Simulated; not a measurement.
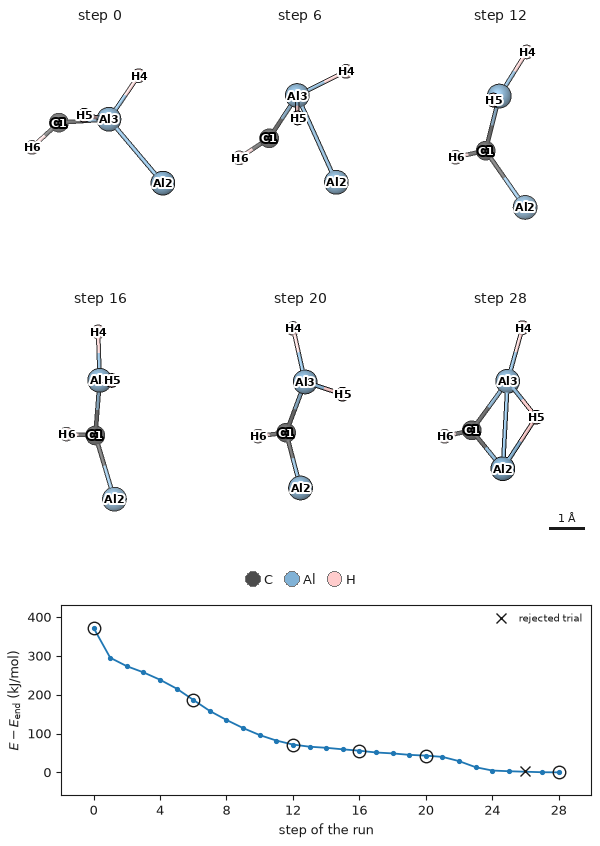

Frames of a relaxation of CH3Al2 (multiplicity 2), marked on the history of the run. Style: ball-and-stick. Shown at a tilt.

Computed with UKS PBE-D4/def2-SVP.

The input:
```yaml
crystal:
  periodic: [false, false, false]
  atoms:
    - {symbol: C, position_ang: [-0.280497, 0.664347, 1.314654]}
    - {symbol: Al, position_ang: [0.748725, -2.293728, -0.896238]}
    - {symbol: Al, position_ang: [-0.320714, -0.171282, -0.440249]}
    - {symbol: H, position_ang: [-1.741790, -0.283334, -0.967874]}
    - {symbol: H, position_ang: [0.445505, 0.781647, -1.343152]}
    - {symbol: H, position_ang: [0.665792, 0.980787, 1.672430]}
basis:
  gaussian: {orbitals: def2-SVP}
magnetization: {spin_polarized: true, initial_magnetization: 1}
hamiltonian: {xc: pbe, dispersion: d4}
relax: {f_tol: 0.03, max_steps: 250}
```

Command:
```bash
dft run in.yaml --threads 2 --pin off --events-out ev --progress --plain --max-ram 4352MiB
```

> Describe the path.

Over 27 accepted moves (28 points after the start) the energy falls by 372.1 kJ/mol. Largest force component: 1.9 eV/Å at the start, 0.024 eV/Å at the end. The line search rejected the trial step at point 26 of the run, counted from 0. Al2 moves most after the best rigid fit: 1.72 Å. Largest moves by element: Al 1.72 Å, H 1.61 Å, C 0.97 Å. Among the contacts that change: C1–Al2 3.834 → 1.883 Å, Al2–H5 3.122 → 1.847 Å, Al3–H5 1.520 → 1.745 Å, Al2–Al3 2.420 → 2.568 Å. New bonds form, among them: C1–Al2 (3.83 → 1.88 Å). Bond angles that change, for instance: C1–Al3–Al2 122.5° → 47.0°, Al2–Al3–H5 102.4° → 46.0°, Al2–Al3–H4 106.4° → 161.8°. From step 0 to 6: Al2 moves most (0.83 Å), energy −185.4 kJ/mol. From step 6 to 12: Al2 moves most (1.06 Å), energy −115.1 kJ/mol. From step 12 to 16: H4 moves most (0.61 Å), energy −15.9 kJ/mol. From step 16 to 20: Al2 moves most (0.68 Å), energy −12.7 kJ/mol. From step 20 to 28: Al2 moves most (0.77 Å), energy −43.1 kJ/mol.

```
step  E − E(0), kJ/mol  largest force component, eV/Å      note
   0              0.00                         1.8967          
   1            -76.93                         1.0814          
   2            -98.70                         0.7897          
   3           -114.58                         0.8766          
   4           -133.61                         0.4755          
   5           -156.44                         0.4364          
   6           -185.41                         0.5816          
   7           -214.11                         0.5693          
   8           -237.14                         0.5360          
   9           -258.02                         0.3679          
  10           -276.09                         0.3211          
  11           -290.19                         0.3206          
  12           -300.50                         0.3669          
  13           -306.02                         0.3256          
  14           -308.84                         0.3269          
  15           -312.77                         0.1793          
  16           -316.37                         0.3639          
  17           -320.91                         0.2395          
  18           -323.30                         0.4803          
  19           -326.98                         0.1961          
  20           -329.02                         0.6301          
  21           -332.23                         0.9185          
  22           -343.16                         0.5391          
  23           -358.83                         0.5222          
  24           -367.40                         0.4765          
  25           -369.21                         0.4340          
  26           -368.76                         0.3757  rejected
  27           -371.77                         0.1550          
  28           -372.09                         0.0238
```

The run behind this (6 atoms in its input) took 44 s on 2 threads of Arm Neoverse V2. The host was shared, and the program was a development build.
